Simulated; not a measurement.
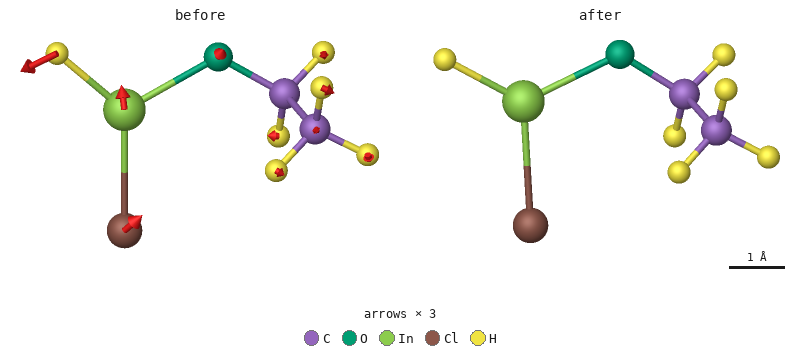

The structure of C2H6ClInO before (left) and after (right) a relaxation, at one scale. The red arrows give the displacements, magnified 3 times.

Style: ball-and-stick. Shown face on.

The start comes from GFN2-xTB.

Computed with an electronic-structure code, RKS PBE0-D4/def2-TZVP.

The input:
```yaml
crystal:
  periodic: [false, false, false]
  atoms:
    - {symbol: C, position_ang: [-0.810830, 0.903910, 0.823640]}
    - {symbol: C, position_ang: [-0.907840, -0.449100, 0.126680]}
    - {symbol: O, position_ang: [0.283470, -1.177070, 0.218230]}
    - {symbol: In, position_ang: [1.888470, -0.724210, -0.852440]}
    - {symbol: Cl, position_ang: [1.501830, 0.653340, -2.651210]}
    - {symbol: H, position_ang: [-0.525970, 0.765130, 1.864460]}
    - {symbol: H, position_ang: [-1.764980, 1.423910, 0.777550]}
    - {symbol: H, position_ang: [-0.043500, 1.510410, 0.328930]}
    - {symbol: H, position_ang: [-1.685590, -1.059540, 0.605190]}
    - {symbol: H, position_ang: [-1.205030, -0.293520, -0.924890]}
    - {symbol: H, position_ang: [3.269990, -1.553260, -0.316140]}
basis:
  gaussian: {orbitals: def2-TZVP}
hamiltonian: {xc: pbe0, dispersion: d4}
relax: {f_tol: 0.005, max_steps: 150}
```

Command:
```bash
dft run in.yaml --threads 4 --pin off --events-out ev --progress --plain --max-ram 10444MiB
```

Summarise the run.

After 8 accepted moves (10 points after the start) the energy has fallen by 1.44 kcal/mol. The largest force component goes from 0.5 to 0.0049 eV/Å. The line search rejected the trial steps at points 4, 7 of the run, counted from 0. H11 moves most after the best rigid fit: 0.28 Å. Largest moves by element: H 0.28 Å, Cl 0.17 Å, In 0.15 Å, O 0.10 Å, C 0.04 Å. Some distances before and after: In4–Cl5 2.298 → 2.334 Å, O3–In4 1.982 → 1.965 Å, C1–C2 1.525 → 1.513 Å, C2–O3 1.399 → 1.410 Å. Among the angles between lasting bonds that change: O3–In4–H11 112.1° → 126.1°, Cl5–In4–H11 132.6° → 123.5°, O3–In4–Cl5 115.1° → 110.4°. The run took 30 s on 4 threads of Intel Xeon 6975P-C (shared host).
